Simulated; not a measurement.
Consider WF2.

The calculation's input:

```
crystal:
  lattice:
    - [5.8785241942, 0.0, 0.0]
    - [0.0, 5.8785241942, 0.0]
    - [0.0, 0.0, 2.4769626272]
  atoms:
    - { symbol: W, position: [0.0, 0.0, 0.0], spin: 2.5 }
    - { symbol: W, position: [0.5, 0.5, 0.5], spin: 2.5 }
    - { symbol: F, position: [0.2463486675, 0.2463486675, 0.0] }
    - { symbol: F, position: [0.7536513325, 0.7536513325, 0.0] }
    - { symbol: F, position: [0.7463486675, 0.2536513325, 0.5] }
    - { symbol: F, position: [0.2536513325, 0.7463486675, 0.5] }
basis:
  ecutwfc: 420
kpoints:
  mp_grid: { grid: [6, 6, 14] }
hamiltonian:
  xc: pbe
  hubbard: { sites: [{ species: W, l: d, u_eff: 1.0 }] }
scf:
  occupations: { method: gaussian, width: 0.05 }
output:
  forces: true
  stress: true
  eigenvalues: true
  populations: true
  write_density: true
  write_potential: true
  elf: true
  volumetric_format: npy
magnetization:
  spin_polarized: true
```

Command:

```sh
dft run input.yaml --threads 1 --pin off --max-ram 2560MiB --backend cpu --events-out ev --progress --plain --runs-dir out
```

Below, planes, directions and counts refer to the cell of the magnetic structure (a = 8.31 Å, b = 8.31 Å, c = 2.48 Å, α = 90.00°, β = 90.00°, γ = 90.00°).

Space group P4₂/mnm; started from the rutile prototype, which need not be the ambient phase; not relaxed (largest force 0.5 eV/Å); computed pressure about 3 GPa in this cell; the SCF solution may not be the lowest one; Hubbard U of 1 eV on W d only; the program warned that another magnetic order may lie lower; spin-polarised.

Theory: DFT PBE+U, scalar-relativistic, plane waves, PAW.

Q: What can the converged valence pseudo-density, electron localisation function and spin density tell about the bonding?

A: W–F (2.05 Å): ρ at the midpoint is about 0.63 e/Å³; the ELF peaks at about 0.80 in the valence shell of F, 0.6 Å from its nucleus, and drops to about 0.10 between the two atoms; no localised pair shows between them.
W–W (2.48 Å): the density is about 0.66 e/Å³ at the midpoint; the ELF is about 0.35 at the midpoint.
The largest spin moments sit on W: +0.5 μB (×2) and −0.5 μB (×2) in one cell of 12 atoms: antiferromagnetic in this solution, which needn't be the ground state, with nearest magnetic neighbours parallel and the sign changing further off. The cell of the calculation (6 atoms) carries 0.0 μB of net spin moment.

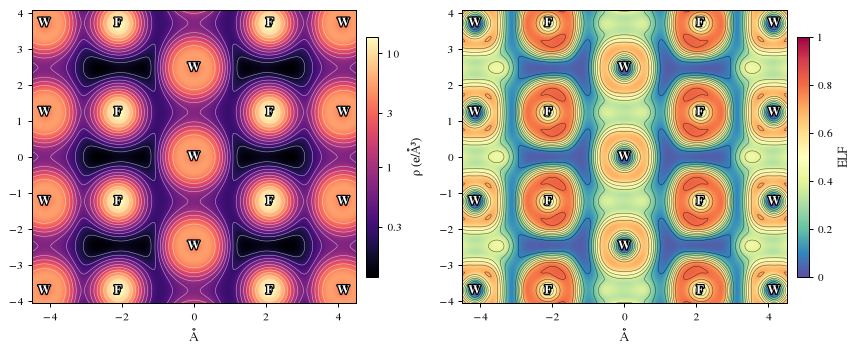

Computed valence pseudo-density and electron localisation function on the (100) plane of the cell of the magnetic structure, in this order. 
